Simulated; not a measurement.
# Zn2H: a trial structure relaxed, part 2 of 4

Aim: relax Zn2H from this start, AlB2 type (P6/mmm, No. 191), and see where it ends.

DFT PBE, scalar-relativistic, plane waves, PAW.

## Step 3: Coarse relaxation

input.yaml reads:

```yaml
crystal:
  lattice:
    - [3.2494670848, 0.0, 0.0]
    - [-1.6247335424, 2.8141210442, 0.0]
    - [0.0, 0.0, 3.5085608059]
  atoms:
    - { symbol: Zn, position: [0.3333333333, 0.6666666667, 0.5] }
    - { symbol: Zn, position: [0.6666666667, 0.3333333333, 0.5] }
    - { symbol: H, position: [0.0, 0.0, 0.0] }
basis:
  ecutwfc: 420
kpoints:
  mp_grid: { grid: [6, 6, 6] }
hamiltonian:
  xc: pbe
scf:
  occupations: { method: gaussian, width: 0.1 }
  lower_state_search: "off"
output:
  forces: true
  stress: true
  eigenvalues: true
relax:
  adjacent_minimum: "off"
  f_tol: 0.04
  max_steps: 70
  cell: { stress_tol: 0.4 }
```

On the command line:

```sh
dft run input.yaml --threads 1 --pin off --max-ram 2560MiB --backend cpu --events-out ev --progress --plain --runs-dir out
```

Log:

```text
Warning: RAYON_NUM_THREADS=1 ignored (pool sized by the plan → 1); use --threads N
Engine: dft, x86_64-unknown-linux-gnu
Pseudopotentials: kind: paw
Pseudopotential: Zn, paw, valence charge 12, recommended cutoff 420 eV (normal), Zn.paw
Pseudopotential: H, paw, valence charge 1, recommended cutoff 420 eV (normal), H.paw
Functional definition: PBE
  parameter kappa = 0.804
  parameter beta = 0.06672455060314922
  exchange = pbe_x(kappa = kappa, mu = beta*pi^2/3)
  correlation = pbe_c(beta = beta)
Crystal: 3 atoms, lattice volume = 32.084 Å³
Basis set: ecut = 420 eV, 635 PW (Γ), exchange–correlation on 48×48×48 points (8 copies of the dense FFT grid, shifted against one another)
Bands: 17, of which v1, the nominal top of the filled ones, is band 13 counted from 1 (12 counted from 0)
Symmetry: 24 space group operations
Space group: P6/mmm (ITA 191), of the structure as read, at distance tolerance 3.2e-5 Å
k-points: 28 of 216
Non-local potential: Zn, projectors of the file, l = 0: 2, l = 1: 2, l = 2: 3, l = 3: 1
Non-local potential: H, projectors of the file, l = 0: 2, l = 1: 1
PAW form: soft (Blöchl's): semilocal exchange-correlation on the pseudo side does not see the compensation charge
PAW one-centre angular grid: Zn, 590 points (default); XC on 64 Gauss nodes
PAW one-centre angular grid: H, 110 points (default); XC on 64 Gauss nodes
Initial density: superposition of atomic densities (neutral atoms: chi_scale 0, normalization atom), corrected by the library's trained network
Initial wavefunctions: pseudopotential atomic-orbital guess
Functional: x = pbe(κ = 0.804, μ = 0.2195149727645171), c = pbe(β = 0.06672455060314922)
SCF iter   1: F=—  HF=-6646.112432 eV  |F-HF|=—  |Δ(HF+E_count)|=         —  Δρ=8.02e-3  dr2=2.42e-2  ethr=1.77e-3  ⟨swp⟩=5.6  Hψ=2521  notcnv=0
preconditioner: auto → none  [insulator: Δε(μ)=0.216 eV  Ē_g=14.130 eV  σ=0.100 eV  W_gap=0.87  n_scr=8 (ndim 8)  ℏωp=32.8 eV  f_vac=0.000  D(μ)=0.34/eV (n_scr^D=0)  ε∞_Penn≈6.4]
SCF iter   2: F=—  HF=-6646.104615 eV  |F-HF|=—  |Δ(HF+E_count)|=   7.82e-3  Δρ=1.16e-3  dr2=3.50e-4  ethr=9.68e-5  ⟨swp⟩=2.1  Hψ=892  notcnv=0  defer=1
SCF iter   3: F=—  HF=-6646.104638 eV  |F-HF|=—  |Δ(HF+E_count)|=   2.33e-5  Δρ=5.55e-4  dr2=5.92e-5  ethr=1.40e-6  ⟨swp⟩=1.9  Hψ=649  notcnv=0  defer=1
SCF iter   4: F=—  HF=-6646.104642 eV  |F-HF|=—  |Δ(HF+E_count)|=   3.45e-6  Δρ=9.74e-5  dr2=1.89e-6  ethr=2.37e-7  ⟨swp⟩=2.5  Hψ=791  notcnv=0  defer=1
SCF iter   5: F=—  HF=-6646.104642 eV  |F-HF|=—  |Δ(HF+E_count)|=   1.07e-7  Δρ=9.99e-5  dr2=1.98e-6  ethr=7.58e-9  ⟨swp⟩=2.0  Hψ=809  notcnv=0  defer=1
SCF iter   6: F=—  HF=-6646.104641 eV  |F-HF|=—  |Δ(HF+E_count)|=   4.57e-7  Δρ=4.31e-5  dr2=3.77e-7  ethr=7.58e-9  ⟨swp⟩=2.3  Hψ=815  notcnv=0  defer=1
SCF iter   7: F=-6646.104641 eV  HF=-6646.104641 eV  |F-HF|=1.94e-8  |Δ(HF+E_count)|=   1.06e-7  Δρ=9.35e-6  dr2=1.75e-8  ethr=4.00e-10  ⟨swp⟩=7.0  Hψ=2114  notcnv=0
SCF 1 converged in 7 iterations: F = -6646.104641 eV  dr2 = 1.75e-8
relax step   1: F+E_penalty+E_count = -6646.10464132 eV  Δ(F+E_penalty+E_count) = +0.000e0 eV  max|allowed force component| = 6.630e-17 eV/Å  Δτ_max = 0.0000 Å  P = +91.110 GPa  Ω = 32.084 Å³  (7 SCF iters, dr2 threshold 1.00e-7 eV, accepted)
Crystal: 3 atoms, lattice volume = 35.215 Å³
Basis set: ecut = 420 eV, 671 PW (Γ), exchange–correlation on 48×48×48 points (8 copies of the dense FFT grid, shifted against one another)
Initial density: handed on by an earlier stage of this run
Initial wavefunctions: those handed on with the density
iter 1 solved again at ethr=9.09e-5 eV; its pass at ethr=3.10e-3 eV (dr2=2.27e-2 eV) is discarded
SCF iter   1: F=—  HF=-6648.321121 eV  |F-HF|=—  |Δ(HF+E_count)|=         —  Δρ=8.35e-3  dr2=2.27e-2  ethr=9.09e-5  ⟨swp⟩=1.2  Hψ=3605  notcnv=0
preconditioner: auto → none  [insulator: Δε(μ)=0.333 eV  Ē_g=13.433 eV  σ=0.100 eV  W_gap=0.83  n_scr=8 (ndim 8)  ℏωp=31.3 eV  f_vac=0.000  D(μ)=0.20/eV (n_scr^D=0)  ε∞_Penn≈6.4]
SCF iter   2: F=—  HF=-6648.313847 eV  |F-HF|=—  |Δ(HF+E_count)|=   7.27e-3  Δρ=2.71e-3  dr2=1.43e-3  ethr=9.07e-5  ⟨swp⟩=2.0  Hψ=938  notcnv=0
SCF iter   3: F=—  HF=-6648.312908 eV  |F-HF|=—  |Δ(HF+E_count)|=   9.39e-4  Δρ=1.48e-3  dr2=5.22e-4  ethr=5.74e-6  ⟨swp⟩=2.0  Hψ=1040  notcnv=0
SCF iter   4: F=—  HF=-6648.312973 eV  |F-HF|=—  |Δ(HF+E_count)|=   6.49e-5  Δρ=4.76e-4  dr2=2.51e-5  ethr=2.09e-6  ⟨swp⟩=2.1  Hψ=735  notcnv=0
SCF iter   5: F=—  HF=-6648.313062 eV  |F-HF|=—  |Δ(HF+E_count)|=   8.89e-5  Δρ=1.92e-4  dr2=9.33e-6  ethr=1.01e-7  ⟨swp⟩=2.0  Hψ=808  notcnv=0
SCF iter   6: F=—  HF=-6648.313076 eV  |F-HF|=—  |Δ(HF+E_count)|=   1.42e-5  Δρ=3.37e-5  dr2=2.53e-7  ethr=1.20e-9  ⟨swp⟩=6.0  Hψ=3077  notcnv=0
SCF iter   7: F=-6648.313076 eV  HF=-6648.313076 eV  |F-HF|=1.52e-10  |Δ(HF+E_count)|=   3.35e-7  Δρ=2.15e-6  dr2=1.51e-9  ethr=1.01e-9  ⟨swp⟩=5.8  Hψ=2239  notcnv=0
SCF 2 converged in 7 iterations: F = -6648.313076 eV  dr2 = 1.51e-9
relax step   2: F+E_penalty+E_count = -6648.31307607 eV  Δ(F+E_penalty+E_count) = -2.208e0 eV  max|allowed force component| = 7.535e-17 eV/Å  Δτ_max = 0.0000 Å  P = +56.775 GPa  Ω = 35.215 Å³  energy of the carried Pulay correction = -5.434e-3 eV  (7 SCF iters, dr2 threshold 3.00e-7 eV, accepted)
Crystal: 3 atoms, lattice volume = 38.396 Å³
Basis set: ecut = 420 eV, 737 PW (Γ), exchange–correlation on 48×48×48 points (8 copies of the dense FFT grid, shifted against one another)
iter 1 solved again at ethr=7.12e-5 eV; its pass at ethr=3.10e-3 eV (dr2=1.78e-2 eV) is discarded
SCF iter   1: F=—  HF=-6649.750761 eV  |F-HF|=—  |Δ(HF+E_count)|=         —  Δρ=8.53e-3  dr2=1.82e-2  ethr=7.12e-5  ⟨swp⟩=1.4  Hψ=3640  notcnv=0
preconditioner: auto → none  [metal: Δε(μ)=0.055 eV  Ē_g=12.707 eV  σ=0.100 eV  W_gap=0.30  n_scr=8 (ndim 8)  ℏωp=30.0 eV  f_vac=0.000  D(μ)=0.69/eV (n_scr^D=2)]
SCF iter   2: F=—  HF=-6649.745453 eV  |F-HF|=—  |Δ(HF+E_count)|=   5.31e-3  Δρ=2.15e-3  dr2=1.30e-3  ethr=7.12e-5  ⟨swp⟩=2.0  Hψ=951  notcnv=0
SCF iter   3: F=—  HF=-6649.744068 eV  |F-HF|=—  |Δ(HF+E_count)|=   1.38e-3  Δρ=1.71e-3  dr2=6.87e-4  ethr=5.18e-6  ⟨swp⟩=2.0  Hψ=1052  notcnv=0
SCF iter   4: F=—  HF=-6649.743892 eV  |F-HF|=—  |Δ(HF+E_count)|=   1.76e-4  Δρ=5.64e-4  dr2=7.55e-5  ethr=2.75e-6  ⟨swp⟩=2.4  Hψ=667  notcnv=0
SCF iter   5: F=—  HF=-6649.743937 eV  |F-HF|=—  |Δ(HF+E_count)|=   4.54e-5  Δρ=1.32e-4  dr2=5.30e-6  ethr=3.02e-7  ⟨swp⟩=2.0  Hψ=788  notcnv=0
SCF iter   6: F=-6649.743939 eV  HF=-6649.743939 eV  |F-HF|=4.03e-8  |Δ(HF+E_count)|=   1.42e-6  Δρ=2.37e-5  dr2=1.72e-7  ethr=1.20e-9  ⟨swp⟩=6.1  Hψ=2858  notcnv=0
SCF 3 converged in 6 iterations: F = -6649.743939 eV  dr2 = 1.72e-7
relax step   3: F+E_penalty+E_count = -6649.74393872 eV  Δ(F+E_penalty+E_count) = -1.431e0 eV  max|allowed force component| = 1.064e-16 eV/Å  Δτ_max = 0.0000 Å  P = +33.753 GPa  Ω = 38.396 Å³  energy of the carried Pulay correction = -1.048e-2 eV  (6 SCF iters, dr2 threshold 3.00e-7 eV, accepted)
[... from here on, the SCF cycles and remarks between the steps are left out ...]
relax step   4: F+E_penalty+E_count = -6650.61446690 eV  Δ(F+E_penalty+E_count) = -8.705e-1 eV  max|allowed force component| = 5.252e-17 eV/Å  Δτ_max = 0.0000 Å  P = +18.044 GPa  Ω = 41.536 Å³  energy of the carried Pulay correction = -1.506e-2 eV  (6 SCF iters, dr2 threshold 3.00e-7 eV, accepted)
relax step   5: F+E_penalty+E_count = -6651.09969616 eV  Δ(F+E_penalty+E_count) = -4.852e-1 eV  max|allowed force component| = 6.785e-17 eV/Å  Δτ_max = 0.0000 Å  P = +6.359 GPa  Ω = 43.975 Å³  energy of the carried Pulay correction = -1.844e-2 eV  (6 SCF iters, dr2 threshold 3.00e-7 eV, accepted)
relax step   6: F+E_penalty+E_count = -6651.28101526 eV  Δ(F+E_penalty+E_count) = -1.813e-1 eV  max|allowed force component| = 2.313e-17 eV/Å  Δτ_max = 0.0000 Å  P = +0.614 GPa  Ω = 43.818 Å³  energy of the carried Pulay correction = -1.842e-2 eV  (6 SCF iters, dr2 threshold 3.00e-7 eV, accepted)
relax step   7: F+E_penalty+E_count = -6651.34547463 eV  Δ(F+E_penalty+E_count) = -6.446e-2 eV  max|allowed force component| = 1.156e-18 eV/Å  Δτ_max = 0.0000 Å  P = -0.466 GPa  Ω = 42.278 Å³  energy of the carried Pulay correction = -1.652e-2 eV  (6 SCF iters, dr2 threshold 3.00e-7 eV, accepted)
relax step   8: F+E_penalty+E_count = -6651.36972792 eV  Δ(F+E_penalty+E_count) = -2.425e-2 eV  max|allowed force component| = 3.701e-17 eV/Å  Δτ_max = 0.0000 Å  P = -0.374 GPa  Ω = 40.336 Å³  energy of the carried Pulay correction = -1.397e-2 eV  (6 SCF iters, dr2 threshold 3.00e-7 eV, accepted)
relax step   9: F+E_penalty+E_count = -6651.36985195 eV  Δ(F+E_penalty+E_count) = -1.240e-4 eV  max|allowed force component| = 6.476e-17 eV/Å  Δτ_max = 0.0000 Å  P = +0.144 GPa  Ω = 40.372 Å³  energy of the carried Pulay correction = -1.401e-2 eV  (5 SCF iters, dr2 threshold 3.00e-7 eV, accepted)
relax step  10: F+E_penalty+E_count = -6651.58091064 eV  Δ(F+E_penalty+E_count) = -2.111e-1 eV  max|allowed force component| = 7.093e-17 eV/Å  Δτ_max = 0.0000 Å  P = +6.758 GPa  Ω = 40.372 Å³  stress off target by 1.00e1 GPa  SCF on the basis re-selected at this cell (its energy is not comparable with the rows above)  (7 SCF iters)
relax step  11: F+E_penalty+E_count = -6651.66054617 eV  Δ(F+E_penalty+E_count) = -7.964e-2 eV  max|allowed force component| = 5.551e-17 eV/Å  Δτ_max = 0.0000 Å  P = +3.454 GPa  Ω = 41.917 Å³  energy of the carried Pulay correction = -1.262e-3 eV  (6 SCF iters, dr2 threshold 3.00e-7 eV, accepted)
relax step  12: F+E_penalty+E_count = -6651.68710542 eV  Δ(F+E_penalty+E_count) = -2.656e-2 eV  max|allowed force component| = 4.934e-17 eV/Å  Δτ_max = 0.0000 Å  P = -0.782 GPa  Ω = 45.436 Å³  energy of the carried Pulay correction = -5.089e-3 eV  (6 SCF iters, dr2 threshold 3.00e-7 eV, accepted)
relax step  13: F+E_penalty+E_count = -6651.69084023 eV  Δ(F+E_penalty+E_count) = -3.735e-3 eV  max|allowed force component| = 1.850e-17 eV/Å  Δτ_max = 0.0000 Å  P = -0.104 GPa  Ω = 44.553 Å³  energy of the carried Pulay correction = -3.992e-3 eV  (6 SCF iters, dr2 threshold 3.00e-7 eV, accepted)
relax step  14: F+E_penalty+E_count = -6651.69603139 eV  Δ(F+E_penalty+E_count) = -5.191e-3 eV  max|allowed force component| = 1.542e-17 eV/Å  Δτ_max = 0.0000 Å  P = +0.164 GPa  Ω = 43.771 Å³  energy of the carried Pulay correction = -3.104e-3 eV  (6 SCF iters, dr2 threshold 3.00e-7 eV, accepted)
relax step  15: F+E_penalty+E_count = -6651.71278341 eV  Δ(F+E_penalty+E_count) = -1.675e-2 eV  max|allowed force component| = 2.776e-17 eV/Å  Δτ_max = 0.0000 Å  P = +1.637 GPa  Ω = 41.653 Å³  energy of the carried Pulay correction = -1.047e-3 eV  (6 SCF iters, dr2 threshold 3.00e-7 eV, accepted)
relax step  16: F+E_penalty+E_count = -6651.71819588 eV  Δ(F+E_penalty+E_count) = -5.412e-3 eV  max|allowed force component| = 1.542e-17 eV/Å  Δτ_max = 0.0000 Å  P = +2.727 GPa  Ω = 40.230 Å³  energy of the carried Pulay correction = +6.757e-5 eV  (6 SCF iters, dr2 threshold 3.00e-7 eV, accepted)
relax step  17: F+E_penalty+E_count = -6651.74358993 eV  Δ(F+E_penalty+E_count) = -2.539e-2 eV  max|allowed force component| = 1.927e-17 eV/Å  Δτ_max = 0.0000 Å  P = -0.183 GPa  Ω = 42.612 Å³  energy of the carried Pulay correction = -1.933e-3 eV  (6 SCF iters, dr2 threshold 3.00e-7 eV, accepted)
relax step  18: F+E_penalty+E_count = -6651.74380288 eV  Δ(F+E_penalty+E_count) = -2.130e-4 eV  max|allowed force component| = 7.401e-17 eV/Å  Δτ_max = 0.0000 Å  P = -0.044 GPa  Ω = 42.493 Å³  energy of the carried Pulay correction = -1.817e-3 eV  (6 SCF iters, dr2 threshold 3.00e-7 eV, accepted)
relax step  19: F+E_penalty+E_count = -6651.74410016 eV  Δ(F+E_penalty+E_count) = -2.973e-4 eV  max|allowed force component| = 2.467e-17 eV/Å  Δτ_max = 0.0000 Å  P = +0.007 GPa  Ω = 42.433 Å³  energy of the carried Pulay correction = -1.762e-3 eV  (6 SCF iters, dr2 threshold 3.00e-7 eV, accepted)
Basis set: ecut = 420 eV, 855 PW (Γ), exchange–correlation on 60×60×36 points (8 copies of the dense FFT grid, shifted against one another)
iter 1 solved again at ethr=1.00e-6 eV; its pass at ethr=3.10e-3 eV (dr2=2.51e-4 eV) is discarded
SCF iter   1: F=—  HF=-6651.743814 eV  |F-HF|=—  |Δ(HF+E_count)|=         —  Δρ=1.23e-3  dr2=1.69e-5  ethr=1.00e-6  ⟨swp⟩=2.3  Hψ=3298  notcnv=0
preconditioner: auto → none  [metal: Δε(μ)=0.043 eV  Ē_g=11.521 eV  σ=0.100 eV  W_gap=0.23  n_scr=8 (ndim 8)  ℏωp=28.5 eV  f_vac=0.000  D(μ)=1.55/eV (n_scr^D=8)]
SCF iter   2: F=—  HF=-6651.746414 eV  |F-HF|=—  |Δ(HF+E_count)|=   2.60e-3  Δρ=6.14e-4  dr2=4.50e-6  ethr=6.75e-8  ⟨swp⟩=2.0  Hψ=619  notcnv=0
SCF iter   3: F=—  HF=-6651.747230 eV  |F-HF|=—  |Δ(HF+E_count)|=   8.15e-4  Δρ=1.03e-4  dr2=2.39e-6  ethr=1.80e-8  ⟨swp⟩=2.0  Hψ=825  notcnv=0
SCF iter   4: F=—  HF=-6651.747234 eV  |F-HF|=—  |Δ(HF+E_count)|=   4.65e-6  Δρ=1.04e-5  dr2=8.76e-9  ethr=9.56e-9  ⟨swp⟩=2.0  Hψ=765  notcnv=0
iter 5 did not close the SCF: its close was put off for the readings that it lacked (scf_convergence_deferred on its scf_iter line)
SCF iter   5: F=-6651.747234 eV  HF=-6651.747234 eV  |F-HF|=3.88e-9  |Δ(HF+E_count)|=   1.84e-7  Δρ=2.03e-6  dr2=5.42e-10  ethr=3.50e-11  ⟨swp⟩=2.1  Hψ=810  notcnv=0
SCF iter   6: F=-6651.747234 eV  HF=-6651.747234 eV  |F-HF|=4.18e-11  |Δ(HF+E_count)|=   3.95e-9  Δρ=4.69e-7  dr2=6.19e-11  ethr=2.17e-12  ⟨swp⟩=2.4  Hψ=1562  notcnv=0
SCF 20 converged in 6 iterations: F = -6651.747234 eV  dr2 = 6.19e-11
relax step  20: F+E_penalty+E_count = -6651.74723447 eV  Δ(F+E_penalty+E_count) = -3.134e-3 eV  max|allowed force component| = 3.392e-17 eV/Å  Δτ_max = 0.0000 Å  P = +0.017 GPa  Ω = 42.433 Å³  stress off target by 4.22e-2 GPa  SCF on the basis re-selected at this cell (its energy is not comparable with the rows above)  (6 SCF iters)
basis re-selected at this cell: Δ(F+E_penalty+E_count) = -3.134e-3 eV, ΔP = +0.009 GPa vs the last step (what re-selecting the basis moved, of the pressure what is left beyond the Pulay correction that the steps carried, after the strain that the cell walked since its last selection, with what the two solves' SCF thresholds leave and, on support functions, any second-order correction that the steps lacked; it is no measure of the basis error at this ecutwfc). The dense FFT grid was sized anew with the basis: this SCF ran on 30×30×18 points, the steps before it on 27×27×20, so part of this shift can come from that change (see relax.cell in the input reference). This SCF's stress stands 4.22e-2 GPa from its target on what of the cell is left free (relax.cell.stress_tol is 4.00e-1 GPa) and its largest allowed force component is 3.39e-17 eV/Å (relax.f_tol is 4.00e-2 eV/Å): within both
SCF converged after 6 iterations
Free energy (F): -6651.747234 eV
Harris-Foulkes:  -6651.747234 eV  (|F-HF|=4.18e-11)
Internal energy: -6651.739473 eV  (E = F + TS)
E sigma→0 (E₀):  -6651.743354 eV
Entropy (-TS):   -0.007761 eV (-2.587 meV/atom)
Fermi energy:    6.817614 eV
--- Per-component energies (eV) ---
  E_band       = 12.363941
  E_kinetic    = 271.805630
  E_local      = -3652.967521  (includes V_loc(G=0)·N_el)
  E_nonlocal   = 1223.607763
  E_hartree    = 1534.102911
  E_xc         = -281.896576
  E_vxc        = -113.334578  (∫ρ·V_xc dr)
  E_paw        = -3650.535082  (= ΣΔE_a)
  E_vpaw       = -784.952016  (= ΣTr[D̂ρ^β])
  E_aug_tail   = -0.001467  (compensation charges beyond the density's cutoff)
  E_ewald      = -2095.855131
  E_smearing   = -0.007761  (= −TS)
  E_closure    = 0.000000  (closes the sum)
  Σ components = -6651.747234   (vs F -6651.747234, Δ=0.00e0)
--- Forces (eV/Å), atoms counted from 1 ---
  atom   1  Zn     0.00000000    -0.00000000     0.00000000
  atom   2  Zn    -0.00000000     0.00000000     0.00000000
  atom   3  H     -0.00000000     0.00000000     0.00000000
  max |Σ_I F_I| component: 9.25e-18 eV/Å
--- Stress (GPa, compression-positive) ---
        0.042211      -0.000000       0.000000
        0.000000       0.042211       0.000000
        0.000000       0.000000      -0.034051
  P = ⅓ Tr σ = 0.0168 GPa (0.168 kbar)
--- Band table (eV; the first three rows and the last of 28) ---
  k-point 0: bands = ["-2.0156", "-0.9581", "-0.6703", "-0.4544", "-0.4544", "-0.2451", "-0.2451", "-0.0505", "-0.0505", "0.2362", "0.2362", "6.9096", "8.4907", "8.4907", "9.1336", "11.3907", "11.3907"]
  k-point 1: bands = ["-1.3939", "-0.7695", "-0.4568", "-0.4568", "-0.3764", "-0.2188", "-0.2188", "-0.1975", "-0.1975", "0.1411", "0.1411", "7.2470", "9.2147", "9.2147", "9.5367", "12.0162", "12.0162"]
  k-point 2: bands = ["-0.6885", "-0.5925", "-0.5925", "-0.3269", "-0.3269", "-0.1727", "-0.1727", "-0.0351", "-0.0351", "0.2330", "0.7825", "7.4660", "9.9593", "10.8333", "11.1128", "11.1128", "13.8491"]
  k-point 27: bands = ["-0.9142", "-0.7022", "-0.5155", "-0.5155", "-0.4300", "-0.4300", "-0.0613", "0.3572", "0.3572", "0.3977", "6.3309", "7.2323", "7.2323", "7.5253", "7.5253", "8.7515", "17.8458"]
--- Relaxed structure (18 steps of the walk, 18 accepted, 2 SCFs on fresh bases) ---
  F+E_penalty+E_count = -6651.74723447 eV   max|allowed force component| = 3.392e-17 eV/Å   (the final SCF, on the basis selected at the relaxed cell)
  cell:  # Å, volume = 42.4330 Å³
    - [4.345253327611812, 0.0, 0.0]
    - [-2.172626663805906, 3.7630997675906945, 0.0]
    - [0.0, 0.0, 2.59503586812046]
  atoms:
    - { symbol: Zn, position: [0.33333333333333326, 0.6666666666666665, 0.49999999999999994] }
    - { symbol: Zn, position: [0.6666666666666665, 0.33333333333333326, 0.49999999999999994] }
    - { symbol: H, position: [-5.743132601061318e-34, -3.0321864200920345e-34, 0.0] }
```

Wall time 41 s (1 thread of Intel Xeon Platinum 8259CL at 2.50GHz (Skylake/Cascade Lake), shared host); peak memory 0.37 GiB.

The steps of the relaxation:

```
step  energy from step 1 (eV/cell)  largest force component (eV/Å)  pressure (GPa)  volume (Å³)
   1                        0.0000                          0.0000           91.11        32.08
   2                       -2.2084                          0.0000           56.77        35.22
   3                       -3.6393                          0.0000           33.75        38.40
   4                       -4.5098                          0.0000           18.04        41.54
   5                       -4.9951                          0.0000            6.36        43.97
   6                       -5.1764                          0.0000            0.61        43.82
   7                       -5.2408                          0.0000           -0.47        42.28
   8                       -5.2651                          0.0000           -0.37        40.34
   9                       -5.2652                          0.0000            0.14        40.37
  10                       -5.4763                          0.0000            6.76        40.37
  11                       -5.5559                          0.0000            3.45        41.92
  12                       -5.5825                          0.0000           -0.78        45.44
  13                       -5.5862                          0.0000           -0.10        44.55
  14                       -5.5914                          0.0000            0.16        43.77
  15                       -5.6081                          0.0000            1.64        41.65
  16                       -5.6136                          0.0000            2.73        40.23
  17                       -5.6389                          0.0000           -0.18        42.61
  18                       -5.6392                          0.0000           -0.04        42.49
  19                       -5.6395                          0.0000            0.01        42.43
  20                       -5.6426                          0.0000            0.02        42.43
```

Step 1 is the start. Steps 10, 20 each repeat the geometry before them on a plane-wave basis chosen anew, so the energy can jump there without any move.

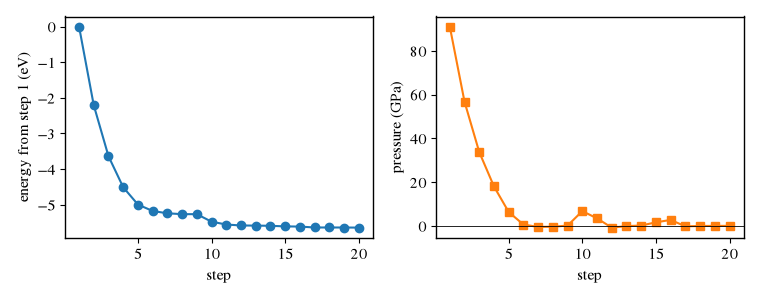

Energy and pressure along the relaxation.

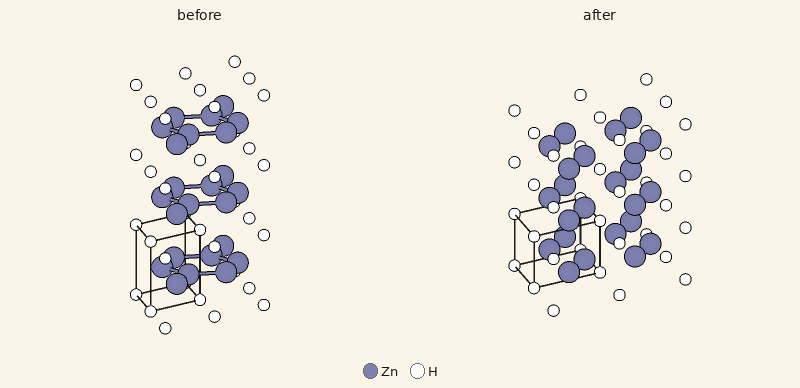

The structure before (left) and after (right) the relaxation, drawn at the same scale.

|  | before | after | change |
| --- | --- | --- | --- |
| a (Å) | 3.249 | 4.345 | +33.7 % |
| b (Å) | 3.249 | 4.345 | +33.7 % |
| c (Å) | 3.509 | 2.595 | -26.0 % |
| volume (Å³/atom) | 10.69 | 14.14 | +32.3 % |
| shortest distance (Å) | 1.876 | 2.509 | +33.7 % |
| space group (0.01 Å) | P6/mmm | P6/mmm | same |

The run keeps the 24 symmetry operations of the start, so it could not have lowered the symmetry.

(Continued in part 3 of 4.)
